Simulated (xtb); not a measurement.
Run report: C3H10NO3Ta, molecular dynamics (part 1 of 2)

System: C3H10NO3Ta (Ta(NH)(OMe)3), SMILES C[O][Ta](=[NH])([O]C)[O]C.
Method: GFN2-xTB (xtb 6.7.1).

The geometry was optimised with GFN2-xTB.

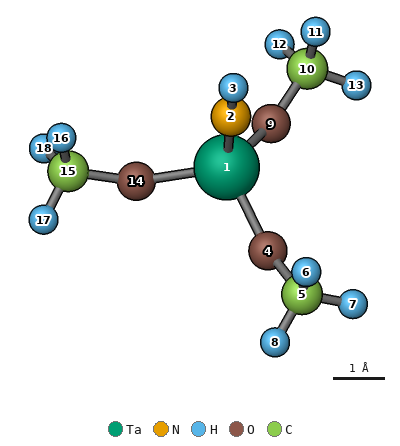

Fig. 1: The input geometry (ball-and-stick view, seen at a tilt; atoms are numbered from 1 in the order of the input). Sticks mark near contacts. Bond lengths as drawn: C–H 1.10 Å, C–O 1.39 Å, H–N 1.01 Å, N–Ta 1.79 Å and O–Ta 1.87 Å.

## Input (input.xyz)
```
18
C3H10NO3Ta
Ta     0.00001    -0.00262     0.07188
N      0.04801    -0.03972     1.86352
H      0.07588    -0.06029     2.87181
O      1.53905    -0.81878    -0.62026
C      2.75426    -1.45686    -0.41493
H      2.91970    -1.62928     0.65706
H      3.57413    -0.84043    -0.80646
H      2.76501    -2.42274    -0.93674
O     -0.07577     1.77325    -0.52303
C     -0.11571     3.13198    -0.24323
H     -0.07752     3.30065     0.84135
H     -1.04093     3.57086    -0.63912
H      0.73822     3.63810    -0.71230
O     -1.51428    -0.92329    -0.53936
C     -2.66235    -1.65517    -0.27026
H     -2.82436    -1.72819     0.81355
H     -2.56939    -2.66756    -0.68482
H     -3.53396    -1.16992    -0.72864
```

## File xtb.inp
```
$md
   temp=200
   time=0.2
   step=1
   dump=20
   hmass=1
   shake=0
   nvt=false
$end
```

Launch command:
```bash
xtb --uhf 0 --gfn 2 -I xtb.inp --md -- input.xyz | tee out.txt
```

## Output
```
* xtb version 6.7.1
   ID    Z sym.   atoms
    1   73 Ta     1
    2    7 N      2
    3    1 H      3, 6-8, 11-13, 16-18
    4    8 O      4, 9, 14
    5    6 C      5, 10, 15

           -------------------------------------------------
          |                Calculation Setup                |
           -------------------------------------------------

          program call               : xtb --uhf 0 --gfn 2 -I xtb.inp --md -- input.xyz
          coordinate file            : input.xyz
          omp threads                :                     1

           -------------------------------------------------
          |                 G F N 2 - x T B                 |
           -------------------------------------------------

      * Hamiltonian:
        H0-scaling (s, p, d)           1.850000    2.230000    2.230000
        zeta-weighting                 0.500000
      * Dispersion:
        s8                             2.700000
        a1                             0.520000
        a2                             5.000000
        s9                             5.000000
      * Repulsion:
        kExp                           1.500000    1.000000
        rExp                           1.000000
      * Coulomb:
        alpha                          2.000000
        third order                    shell-resolved
        anisotropic                    true
        a3                             3.000000
        a5                             4.000000
        cn-shift                       1.200000
        cn-exp                         4.000000
        max-rad                        5.000000

          ...................................................
          :                      SETUP                      :
          :.................................................:
          :  # basis functions                  48          :
          :  # atomic orbitals                  47          :
          :  # shells                           27          :
          :  # electrons                        50          :
          :  max. iterations                   250          :
          :  Hamiltonian                  GFN2-xTB          :
          :  restarted?                      false          :
          :  GBSA solvation                  false          :
          :  PC potential                    false          :
          :  electronic temp.          300.0000000     K    :
          :  accuracy                    1.0000000          :
          :  -> integral cutoff          0.2500000E+02      :
          :  -> integral neglect         0.1000000E-07      :
          :  -> SCF convergence          0.1000000E-05 Eh   :
          :  -> wf. convergence          0.1000000E-03 e    :
          :  Broyden damping             0.4000000          :
          :  net charge                          0          :
          :  unpaired electrons                  0          :
          ...................................................

 iter      E             dE          RMSdq      gap      omega  full diag
   1    -27.8013691 -0.278014E+02  0.163E+01    2.99       0.0  T
   2    -28.2641371 -0.462768E+00  0.105E+01    6.13       1.0  T
   3    -28.7783371 -0.514200E+00  0.311E+00    4.95       1.0  T
   4    -28.6156994  0.162638E+00  0.949E+00    3.18       1.0  T
   5    -28.7854078 -0.169708E+00  0.379E+00    4.82       1.0  T
   6    -28.8028307 -0.174229E-01  0.228E+00    4.67       1.0  T
   7    -28.8170497 -0.142190E-01  0.561E-01    4.36       1.0  T
   8    -28.8189090 -0.185930E-02  0.175E-01    4.27       1.0  T
   9    -28.8190826 -0.173551E-03  0.480E-02    4.24       1.0  T
  10    -28.8191098 -0.272383E-04  0.124E-02    4.22       1.9  T
  11    -28.8191101 -0.350480E-06  0.609E-03    4.22       3.9  T
  12    -28.8191104 -0.237575E-06  0.319E-04    4.22      74.0  T
  13    -28.8191104 -0.745036E-09  0.943E-05    4.22     249.8  T

   *** convergence criteria satisfied after 13 iterations ***

         #    Occupation            Energy/Eh            Energy/eV
      -------------------------------------------------------------
         1        2.0000           -0.7016536             -19.0930
       ...           ...                  ...                  ...
        19        2.0000           -0.4235512             -11.5254
        20        2.0000           -0.4203384             -11.4380
        21        2.0000           -0.4056494             -11.0383
        22        2.0000           -0.4056257             -11.0376
        23        2.0000           -0.4002280             -10.8908
        24        2.0000           -0.3585517              -9.7567
        25        2.0000           -0.3585422              -9.7564 (HOMO)
        26                         -0.2033998              -5.5348 (LUMO)
        27                         -0.2033255              -5.5328
        28                         -0.1542193              -4.1965
        29                         -0.1540051              -4.1907
        30                         -0.1432769              -3.8988
       ...                                ...                  ...
        47                          0.6947035              18.9038
      -------------------------------------------------------------
                  HL-Gap            0.1551424 Eh            4.2216 eV
             Fermi-level           -0.2809710 Eh           -7.6456 eV

 SCC (total)                   0 d,  0 h,  0 min,  0.027 sec
 SCC setup                      ...        0 min,  0.000 sec (  0.559%)
 Dispersion                     ...        0 min,  0.000 sec (  0.553%)
 classical contributions        ...        0 min,  0.000 sec (  0.159%)
 integral evaluation            ...        0 min,  0.004 sec ( 14.570%)
 iterations                     ...        0 min,  0.013 sec ( 49.608%)
 molecular gradient             ...        0 min,  0.009 sec ( 33.710%)
 printout                       ...        0 min,  0.000 sec (  0.791%)

         :::::::::::::::::::::::::::::::::::::::::::::::::::::
         ::                     SUMMARY                     ::
         :::::::::::::::::::::::::::::::::::::::::::::::::::::
         :: total energy             -28.588622904665 Eh    ::
         :: gradient norm              0.000053211183 Eh/a0 ::
         :: HOMO-LUMO gap              4.221638575293 eV    ::
         ::.................................................::
         :: SCC energy               -28.819051715787 Eh    ::
         :: -> isotropic ES            0.112847157772 Eh    ::
         :: -> anisotropic ES          0.001128063009 Eh    ::
         :: -> anisotropic XC          0.002142292567 Eh    ::
         :: -> dispersion             -0.010596686108 Eh    ::
         :: repulsion energy           0.230428811121 Eh    ::
         :: add. restraining           0.000000000000 Eh    ::
         :: total charge               0.000000000000 e     ::
         :::::::::::::::::::::::::::::::::::::::::::::::::::::

           -------------------------------------------------
          |                Property Printout                |
           -------------------------------------------------

    * Orbital Energies and Occupations

         #    Occupation            Energy/Eh            Energy/eV
      -------------------------------------------------------------
         1        2.0000           -0.7016536             -19.0930
       ...           ...                  ...                  ...
        13        2.0000           -0.5207025             -14.1690
        14        2.0000           -0.5206468             -14.1675
        15        2.0000           -0.5149801             -14.0133
        16        2.0000           -0.5149439             -14.0123
        17        2.0000           -0.4527127             -12.3189
        18        2.0000           -0.4235666             -11.5258
        19        2.0000           -0.4235512             -11.5254
        20        2.0000           -0.4203384             -11.4380
        21        2.0000           -0.4056494             -11.0383
        22        2.0000           -0.4056257             -11.0376
        23        2.0000           -0.4002280             -10.8908
        24        2.0000           -0.3585517              -9.7567
        25        2.0000           -0.3585422              -9.7564 (HOMO)
        26                         -0.2033998              -5.5348 (LUMO)
        27                         -0.2033255              -5.5328
        28                         -0.1542193              -4.1965
        29                         -0.1540051              -4.1907
        30                         -0.1432769              -3.8988
        31                         -0.0826801              -2.2498
        32                          0.1273900               3.4665
        33                          0.1274007               3.4668
        34                          0.1333848               3.6296
        35                          0.1555431               4.2325
        36                          0.1555915               4.2339
       ...                                ...                  ...
        47                          0.6947035              18.9038
      -------------------------------------------------------------
                  HL-Gap            0.1551424 Eh            4.2216 eV
             Fermi-level           -0.2809710 Eh           -7.6456 eV

     #   Z          covCN         q      C6AA      α(0)
     1  73 Ta       3.082     1.019   270.337    35.505
     2   7 N        1.631    -0.482    33.427     8.520
     3   1 H        0.861     0.202     1.095     1.639
     4   8 O        1.573    -0.451    21.917     6.317
     5   6 C        3.671     0.061    19.791     6.377
     6   1 H        0.923     0.052     2.295     2.369
     7   1 H        0.923     0.046     2.372     2.409
     8   1 H        0.924     0.046     2.373     2.409
     9   8 O        1.573    -0.451    21.916     6.317
    10   6 C        3.671     0.061    19.791     6.377
    11   1 H        0.923     0.052     2.294     2.369
    12   1 H        0.924     0.046     2.372     2.409
    13   1 H        0.924     0.046     2.373     2.409
    14   8 O        1.573    -0.451    21.918     6.317
    15   6 C        3.671     0.061    19.791     6.377
    16   1 H        0.923     0.052     2.294     2.369
    17   1 H        0.923     0.046     2.372     2.409
    18   1 H        0.924     0.046     2.373     2.409

 Mol. C6AA /au·bohr⁶  :       4072.386062
 Mol. C8AA /au·bohr⁸  :     183112.169806
 Mol. α(0) /au        :        105.305613

Wiberg/Mayer (AO) data.
largest (>0.10) Wiberg bond orders for each atom

 ---------------------------------------------------------------------------
     #   Z sym  total        # sym  WBO       # sym  WBO       # sym  WBO
```

The xtb run behind this (18 atoms in its input) took 3.6 s on one thread of Intel Xeon at 2.7 GHz. The host was shared with other jobs, which can slow a run.
